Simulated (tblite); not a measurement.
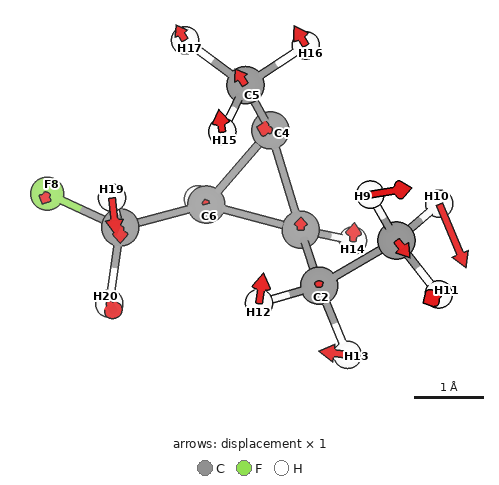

This is a relaxation of C$_{7}$H$_{12}$F (multiplicity 2). The starting structure is drawn; red arrows show the displacements, at their true length. The two geometries are superimposed by the best rigid fit.

Style: ball-and-stick. Shown at a tilt.

These are results of tblite, GFN2-xTB geometry optimisation, gas phase, not measurements. 

**Which element moves most?**

Hydrogen: up to 1.03 Å, against 0.34 Å for carbon.

**What happened in the run?**

An H atom moves most after the best rigid fit: 1.03 Å. Largest moves by element: H 1.03 Å, C 0.34 Å, F 0.21 Å. Some distances before and after: C–C 1.531 → 1.469 Å, C–C 1.511 → 1.465 Å, C–C 1.473 → 1.518 Å, C–H 1.131 → 1.094 Å. Bond angles that change, for instance: C–C–C 118.6° → 133.8°, C–C–C 122.2° → 134.1°, C–C–H 116.4° → 109.9°. Groups turn about C–C by about 30°, C–C by about 30°. Over 106 geometry steps the energy falls by 16.2 kcal/mol.

Timing: the GFN2-xTB geometry optimisation behind this (20 atoms in its input) took 0.53 s of wall time on one thread of Arm Neoverse V2, with a peak memory of 0.18 GiB. The host was shared, so the time is rough.
